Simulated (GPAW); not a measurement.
# Charge redistribution in AgBr

AgBr (space group Fm3̄m, No. 225), a = 5.860 Å. Plotted is the PBE density from GPAW (a 450 eV cutoff and 6 × 6 × 6 k-points) minus the superposed densities of free spherical atoms, in a plane that holds the shortest Ag–Br distance. The cell and the atoms were relaxed with PBE first. Red marks more electrons than in the free atoms, blue fewer; grey discs hide the 0.65 Å about each nucleus in or near the plane.

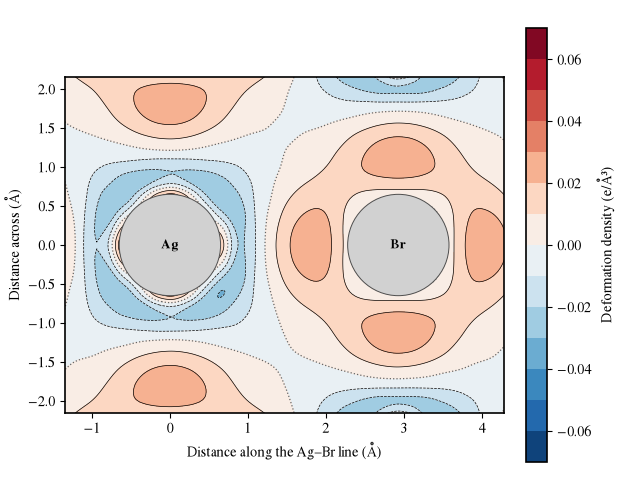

Ag and Br are 2.93 Å apart. Halfway between them the deformation density is 0.017 e/Å³. Summed over the region nearest to each atom, the charges are Br −0.18 e and Ag +0.18 e (positive: electrons lost).

Values given without a source come from calculations.

Run time: 4.7 s on 4 MPI ranks of Arm Neoverse V2, shared host (GPAW, SCF and density, PBE, AgBr, 2 atoms, k-mesh 6×6×6, cutoff 450 eV).
